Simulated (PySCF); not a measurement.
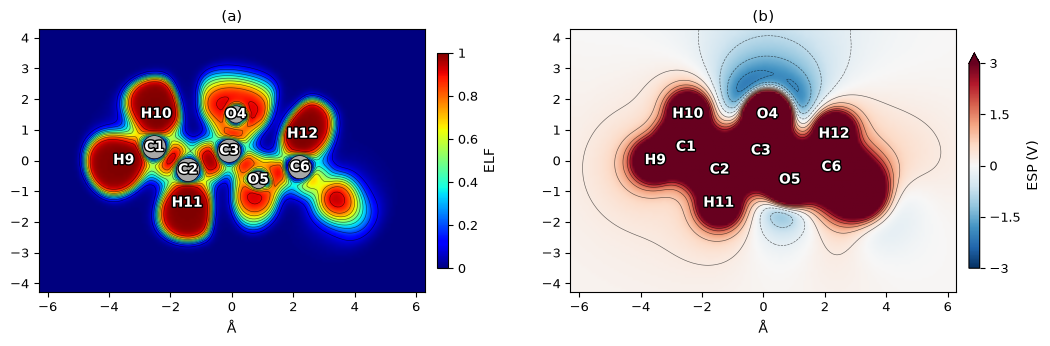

Figure. C6H8O2 (SMILES C=CC(=O)OC1CC1). (a) electron localisation function; (b) molecular electrostatic potential on the plane of atoms C2, C3 and O5. Grey discs cover the atomic cores in the ELF map.

Geometry: GFN2-xTB.

Computed with PBE0/pcSseg-1, SCF density, gas phase, non-relativistic (PySCF 2.14.0).

```xyz
16

C     3.4805    0.0695   -0.0761
C     2.2506    0.4491    0.2367
C     1.0727   -0.3150   -0.2273
O     1.1084   -1.3055   -0.9153
O    -0.0549    0.2487    0.2285
C    -1.2807   -0.3555   -0.1132
C    -2.4395    0.5530   -0.3774
C    -2.3884   -0.2550    0.8869
H     4.3517    0.6108    0.2505
H     3.6356   -0.8113   -0.6781
H     2.0343    1.3191    0.8378
H    -1.1505   -1.2574   -0.6992
H    -2.2626    1.6140   -0.2994
H    -3.1372    0.2728   -1.1506
H    -3.0522   -1.0978    0.9982
H    -2.1753    0.2696    1.8048
```

Question: Read the bonding off the picture.

Answer: The section cuts through C, O and H sites. C–O (1.21 Å): the ELF peaks at about 0.85 between the atoms: a multiple bond. C–C (1.32 Å): the ELF peaks at about 0.95 between the atoms; a short, multiple covalent bond. C–H (1.08 Å): the ELF climbs to about 1 towards the hydrogen, as it does in any bond to H: an ordinary covalent bond to hydrogen. C–O (1.34 Å): the ELF peaks at about 0.85 between the atoms, as expected for a polar covalent bond. C–C (1.48 Å): the ELF peaks at about 0.95 between the atoms; a shared electron pair. The ELF also peaks beside O5 and O4, away from the bonds: lone-pair regions. Outside the dense part of the molecule the potential is most negative (−2.1 V) near O4.

Cost: the PBE0/pcSseg-1 NMR shielding run behind this (16 atoms in its input) needed 17 s on one thread of AMD EPYC 9R45, with a peak memory of 0.79 GiB. The host was shared with other jobs.
